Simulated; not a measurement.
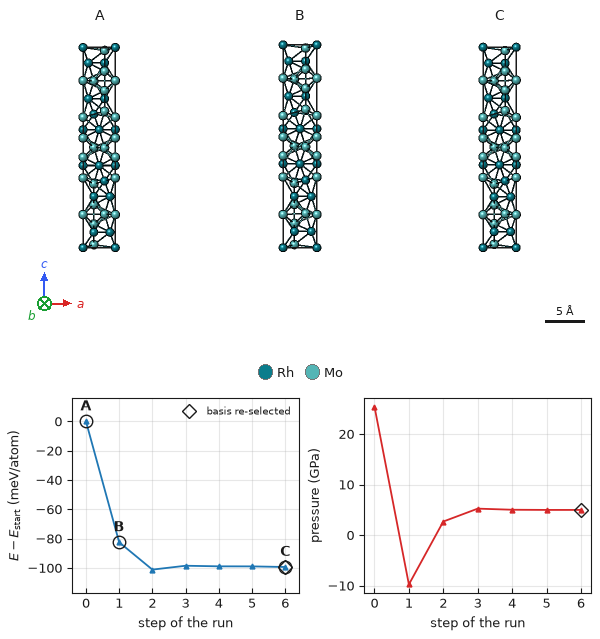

Frames of a relaxation of solid Mo6Rh7 (a generated structure, set up in R-3m), marked on the history of the run. Style: ball-and-stick. Shown: the conventional cell (3 times the calculation's cell), along the b axis. Lengths and directions refer to the drawn axes.

The start is a swapped structure.

Theory: DFT, PAW plane waves, PBEsol.

The input:
```yaml
crystal:
  lattice:
    - [2.423441, 4.197521, 0.0]
    - [-2.423441, 4.197521, 0.0]
    - [0.0, -2.798347, 8.690526]
  atoms:
    - { symbol: Rh, position: [0.0895, 0.0895, 0.7686] }
    - { symbol: Rh, position: [0.5896, 0.0895, 0.7686] }
    - { symbol: Rh, position: [0.0895, 0.5896, 0.7686] }
    - { symbol: Rh, position: [0.4104, 0.9105, 0.2314] }
    - { symbol: Rh, position: [0.9105, 0.9105, 0.2314] }
    - { symbol: Rh, position: [0.9105, 0.4104, 0.2314] }
    - { symbol: Mo, position: [0.1655, 0.1655, 0.4965] }
    - { symbol: Mo, position: [0.8345, 0.8345, 0.5035] }
    - { symbol: Rh, position: [0.0, 0.0, 0.0] }
    - { symbol: Mo, position: [0.4518, 0.4518, 0.3554] }
    - { symbol: Mo, position: [0.5482, 0.5482, 0.6446] }
    - { symbol: Mo, position: [0.3483, 0.3483, 0.0449] }
    - { symbol: Mo, position: [0.6517, 0.6517, 0.9551] }
  symmetry: { tolerance: 0.0003 }
kpoints:
  mp_grid: { grid: [5, 5, 5], shift: [0, 0, 0] }
magnetization:
  spin_polarized: false
scf:
  occupations: { method: fermi_dirac }
  lower_state_search: "off"
hamiltonian:
  pseudopotentials: { kind: paw }
  xc: pbesol
basis:
  ecutwfc: 420
  fft_grid_basis: typed
relax:
  max_steps: 40
  cell: { p_target: 5.0 }
  f_tol: 0.03
output:
  forces: true
  stress: true
  eigenvalues: true
  populations: true
  elf: true
  write_potential: true
  volumetric_format: npy
  dos:
    e_range: [-12, 8]
    de: 0.05
    projected: { site_lists: { Mo: [Mo], Rh: [Rh] } }
  bader: false
checkpoint:
  read: saved_state
```

Run as
```bash
dft run input.yaml --threads 2 --pin off --max-ram 3584MiB --backend cpu --events-out ev --progress --plain --runs-dir out
```

What happens along the run?

The largest moves relative to the cell, 0.072 Å, are those of Rh1, Rh2, Rh3, Rh4, Rh5 and Rh6. Rh3 goes along [1 −1 −2]. By element the largest moves are Rh 0.072 Å, Mo 0.047 Å. The drawn cell changes as follows: a = b 4.847 → 4.981 Å (+2.8 %), c 26.072 → 26.105 Å (+0.1 %); the volume changes by +5.8 %. Near-neighbour distances that change, for instance: Rh1–Mo12 2.779 → 2.899 Å, Mo12–Mo13 2.905 → 3.006 Å, Rh1–Rh9 2.450 → 2.538 Å, Rh1–Rh2 2.423 → 2.508 Å. The space group stays R-3m (No. 166). Over 5 accepted moves (6 points after the start) the energy falls by 99.3 meV per atom. With the target pressure of 5 GPa, the enthalpy E + pV changes by −74.8 meV per atom. The largest force component goes from 0.93 to 0.0022 eV/Å. Pressure: 25.42 GPa at the start and 5.00 GPa at the end. The SCF was repeated once at an unchanged geometry on a basis and grid sized afresh for the cell, which shifted the energy by 0.4 meV per atom at most. Energy changes below include the shifts from bases selected anew. From step 0 to 1: Rh atoms move most (0.08 Å), volume +11.6 %, energy −82.5 meV per atom. From step 1 to 6: Mo atoms move most (0.03 Å), volume −5.2 %, energy −16.9 meV per atom.

Run time: the run behind this (13 atoms in its input) needed 1.8 min of wall time on 2 threads of Arm Neoverse V1. The host was shared, and the program was a development build.
